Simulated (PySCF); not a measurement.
Consider C$_{2}$H$_{6}$AlF$_{3}$S (Al(SMe2)F3).

Input

```
{"job": {"kind": "uv", "xc": "B3LYP", "basis": "def2-SVPD", "ip": false, "nstates": 15}, "charge": 0, "multiplicity": 1}
Al     0.464347     0.704474    -1.692404
S      0.434045     0.650509     0.702594
C      0.982711    -1.066056     0.865904
C     -1.361203     0.467882     0.845066
H      0.465811    -1.681765     0.117657
H      0.795664    -1.417793     1.888870
H      2.062328    -1.066774     0.663582
H     -1.709103    -0.265122     0.104649
H     -1.622020     0.168083     1.868497
H     -1.790993     1.453440     0.621660
F      2.088193     0.653047    -2.048914
F     -0.409333     2.085546    -2.009299
F     -0.369827    -0.737581    -1.905643
```

Command:

```sh
OMP_NUM_THREADS=1 python probes_run.py task.json out
```

Geometry: PBE0-D3(BJ)/def2-SVP.

All numbers below come from PySCF 2.14.0, B3LYP/def2-SVPD, SCF density, gas phase.

Question: What can the converged electron density and electron localisation function tell about the bonding?

Answer: C–S (1.81 Å): ρ is about 1.3 e/Å³ halfway; the ELF peaks at about 0.95 between the atoms, as expected for localised, covalent bonding.
C–H (1.10 Å): ρ at the midpoint is about 2 e/Å³; the ELF climbs to about 1 towards the hydrogen, as it does in any bond to H; a covalent bond by its length.

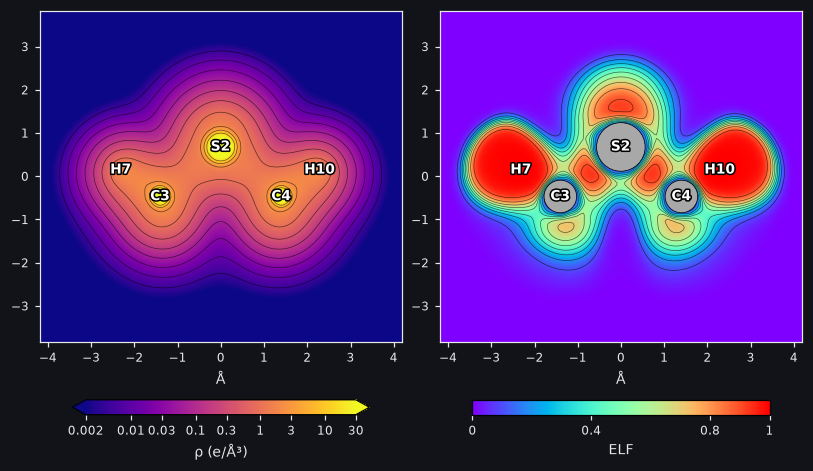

Computed electron density and electron localisation function on the plane of atoms C3, S2 and C4, in this order. Grey discs cover the atomic cores in the ELF map. 

Run time: the TDDFT B3LYP/def2-SVPD run behind this (13 atoms in its input) took 79 s on one thread of Intel Xeon at 2.7 GHz, with a peak memory of 0.92 GiB. The host was shared, so the time is rough.
